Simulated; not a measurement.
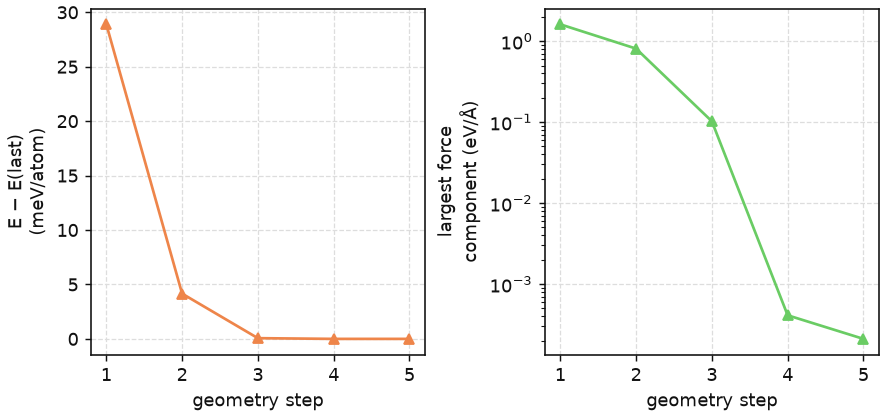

History of a geometry optimisation. Only the atoms move.

```
crystal:
  lattice:
    - [14.0, 0.0, 0.0]
    - [0.0, 14.5, 0.0]
    - [0.0, 0.0, 15.0]
  atoms:
    - { symbol: S, position: [0.4982104572, 0.5345026285, 0.5003087187] }
    - { symbol: H, position: [0.4266767002, 0.4654973715, 0.4991264741] }
    - { symbol: H, position: [0.5733232998, 0.4698038059, 0.5008735259] }
  symmetry: { detect: false }
basis:
  ecutwfc: 420
kpoints:
  mp_grid: { grid: [1, 1, 1] }
hamiltonian:
  xc: pbe
scf:
  occupations: { method: gaussian, width: 0.005 }
output:
  forces: true
  eigenvalues: true
relax:
  adjacent_minimum: "off"
  f_tol: 0.01
  max_steps: 120
```

Launched with:
```bash
dft run input.yaml --threads 4 --pin off --max-ram 11264MiB --backend cpu --events-out ev --progress --plain --runs-dir out
```

How did the optimisation end?

Answer. The optimisation met its thresholds at geometry 5, counting the start as the first. The energy fell by about 29 meV/atom from the first step to the last. The largest force component goes from about 1.6 eV/Å at the start to 2.1 × 10⁻⁴ eV/Å at the end.

Run time: the PBE relaxation behind this (3 atoms in its input) took 11 s on 4 threads of Arm Neoverse V1. The host was shared, and the program was a development build.
